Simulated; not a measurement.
## Electronic structure of C$_{11}$H$_{11}$NO$_{3}$W (W(C6H5NMe2)(CO)3) in real space

```yaml
atoms:
  - { symbol: W, position_ang: [-0.6958, -0.8716, -1.1050] }
  - { symbol: C, position_ang: [0.1768, 0.2591, 0.9466] }
  - { symbol: N, position_ang: [1.0634, 1.3011, 1.0694] }
  - { symbol: C, position_ang: [2.4903, 1.0439, 0.9433] }
  - { symbol: C, position_ang: [0.5993, 2.6567, 0.8113] }
  - { symbol: C, position_ang: [0.6320, -1.1121, 0.8873] }
  - { symbol: C, position_ang: [-0.3035, -2.1871, 0.8018] }
  - { symbol: C, position_ang: [-1.7102, -1.9518, 0.7791] }
  - { symbol: C, position_ang: [-2.1549, -0.6003, 0.7184] }
  - { symbol: C, position_ang: [-1.2400, 0.4948, 0.8066] }
  - { symbol: H, position_ang: [2.8234, 0.2795, 1.6728] }
  - { symbol: H, position_ang: [2.7715, 0.7069, -0.0806] }
  - { symbol: H, position_ang: [3.0431, 1.9740, 1.1669] }
  - { symbol: H, position_ang: [1.4352, 3.3601, 0.9757] }
  - { symbol: H, position_ang: [-0.2160, 2.9413, 1.5068] }
  - { symbol: H, position_ang: [0.2358, 2.7837, -0.2340] }
  - { symbol: H, position_ang: [1.7006, -1.3471, 0.9135] }
  - { symbol: H, position_ang: [0.0793, -3.2172, 0.7783] }
  - { symbol: H, position_ang: [-2.4224, -2.7851, 0.7286] }
  - { symbol: H, position_ang: [-3.2285, -0.3818, 0.6289] }
  - { symbol: H, position_ang: [-1.6372, 1.5140, 0.7758] }
  - { symbol: C, position_ang: [0.4959, 0.3572, -2.0975] }
  - { symbol: O, position_ang: [1.2450, 1.1344, -2.5632] }
  - { symbol: C, position_ang: [-2.1482, -0.4923, -2.4012] }
  - { symbol: O, position_ang: [-3.0422, -0.2659, -3.1248] }
  - { symbol: C, position_ang: [-0.1548, -2.3447, -2.3151] }
  - { symbol: O, position_ang: [0.1618, -3.2499, -2.9896] }
```

Geometry: PBE-D4/def2-SVP; core potentials replace the inner electrons of W.

All numbers below come from an electronic-structure code, RKS PBE0-D4/def2-TZVP.

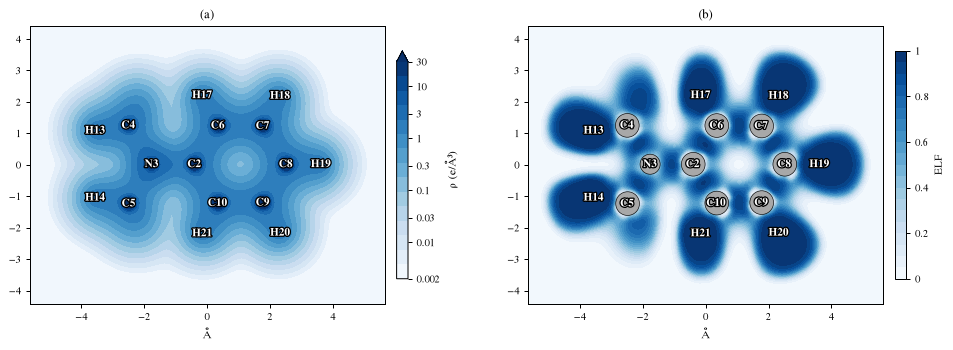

Figure 1. (a) electron density; (b) ELF on the plane of atoms C9, C8 and H19. Grey discs cover the atomic cores in the ELF map.

What do the fields say about this system?

Answer.
- The plane passes through C, N and H nuclei.
- C–N (1.37 Å): ρ at the midpoint is about 2.3 e/Å³; the ELF peaks at about 0.90 between the atoms, as expected for a covalent bond.
- C–C (1.42 Å): ρ at the midpoint is about 2 e/Å³; the ELF peaks at about 0.95 between the atoms, as expected for a covalent bond.
- C–H (1.09 Å): ρ is about 2.1 e/Å³ halfway; the ELF climbs to about 1 towards the hydrogen, as it does in any bond to H; an ordinary covalent bond to hydrogen.
- C–N (1.46 Å): the density is about 1.9 e/Å³ at the midpoint; the ELF peaks at about 0.95 between the atoms: a covalent bond.

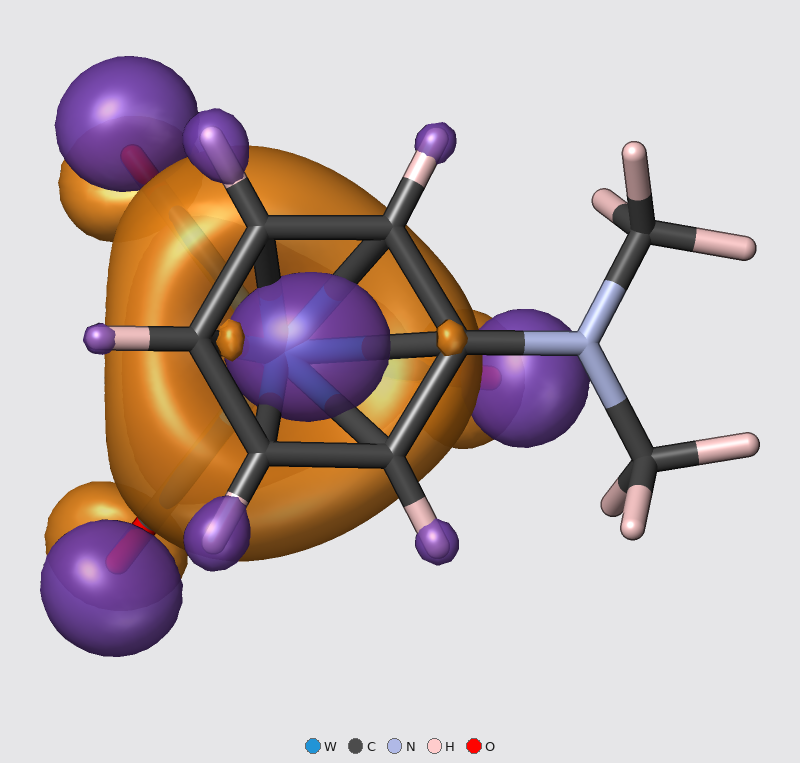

Figure 2. The HOMO−1 at ±0.06 Å⁻³ᐟ² (orange and purple are the two phases), seen across its widest extent.

Describe this orbital and give its energy.

Answer. It lies mainly on W1 (about 45 %), C24 (about 10 %), C26 (about 10 %), C22 (about 10 %), O25 (about 5 %) and O27 (about 5 %). Its energy is −5.84 eV.

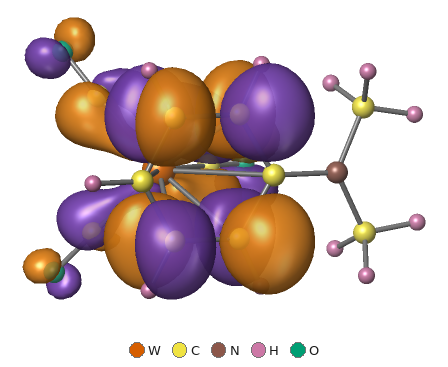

Figure 3. One frontier orbital at ±0.08 Å⁻³ᐟ² (orange and purple are the two phases), seen at a tilt.

Which orbital is it: HOMO or LUMO?

Answer. The LUMO, at −1.48 eV. By Hirshfeld shares it lies mainly on C6 (about 15 %), C10 (about 15 %), C7 (about 15 %), C9 (about 10 %), C22 (about 10 %) and W1 (about 10 %).

The PBE0-D4/def2-TZVP single point behind this (27 atoms in its input) needed 3.9 s (wall time) on one NVIDIA H100 GPU, with 2 threads of AMD EPYC 7R13. The command was `dft run in.yaml --threads 2 --pin off --events-out ev --progress --plain --max-ram 22528MiB --backend cuda --devices 0, --max-vram 18GiB`. The host and GPU were shared, so the time is rough. The program was a development build.
